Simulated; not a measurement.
# AlCl3H2O2: the cost of one run

All numbers below are computed with an electronic-structure code (RKS PBE0-D4/def2-SVP).

## 1. Starting point

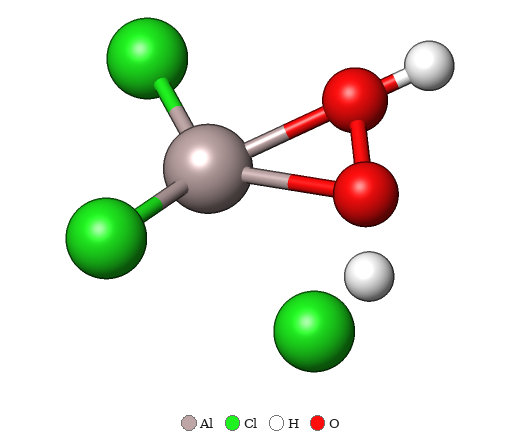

Start, viewed from a chosen angle; aluminium light grey, chlorine green, hydrogen white, oxygen red.

Coordinates:

```xyz
8

Al   -0.3569   -0.8767   -0.0147
Cl   -1.8488    1.2513   -0.1834
Cl   -0.4598   -1.8594   -1.7899
Cl   -0.7348   -1.8198    1.7551
H    -0.1915    1.3122   -0.7522
O     0.9432    0.7366   -0.7218
O     1.0271    0.3139    0.6324
H     1.6214    0.9419    1.0746
```

## 2. Pulling towards end A

Springs on the bonds that form and break draw the guess towards this end; the thresholds are loose.

Input file input.yaml:

```yaml
crystal:
  periodic: [false, false, false]
  atoms:
    - { symbol: Al, position_ang: [-0.3569, -0.8767, -0.0147] }
    - { symbol: Cl, position_ang: [-1.8488, 1.2513, -0.1834] }
    - { symbol: Cl, position_ang: [-0.4598, -1.8594, -1.7899] }
    - { symbol: Cl, position_ang: [-0.7348, -1.8198, 1.7551] }
    - { symbol: H, position_ang: [-0.1915, 1.3122, -0.7522] }
    - { symbol: O, position_ang: [0.9432, 0.7366, -0.7218] }
    - { symbol: O, position_ang: [1.0271, 0.3139, 0.6324] }
    - { symbol: H, position_ang: [1.6214, 0.9419, 1.0746] }
basis:
  gaussian: { orbitals: def2-SVP }
hamiltonian:
  xc: pbe0
  dispersion: d4
relax:
  f_tol: 0.15
  max_steps: 25
  restrain:
    - { distance: [0, 5], at: 3.17, k: 30.0 }
    - { distance: [4, 1], at: 2.63, k: 30.0 }
    - { distance: [0, 1], at: 2.23, k: 30.0 }
    - { distance: [4, 5], at: 0.97, k: 30.0 }
```

Launch:

```sh
dft run input.yaml --threads 2 --pin off --max-ram 3072MiB --backend cpu --events-out ev --progress --plain --runs-dir out
```

What time and memory should one allow on 2 threads of Intel Xeon 6975P-C (Granite Rapids), shared host?

About 20 s, with a peak of 0.3 GiB.
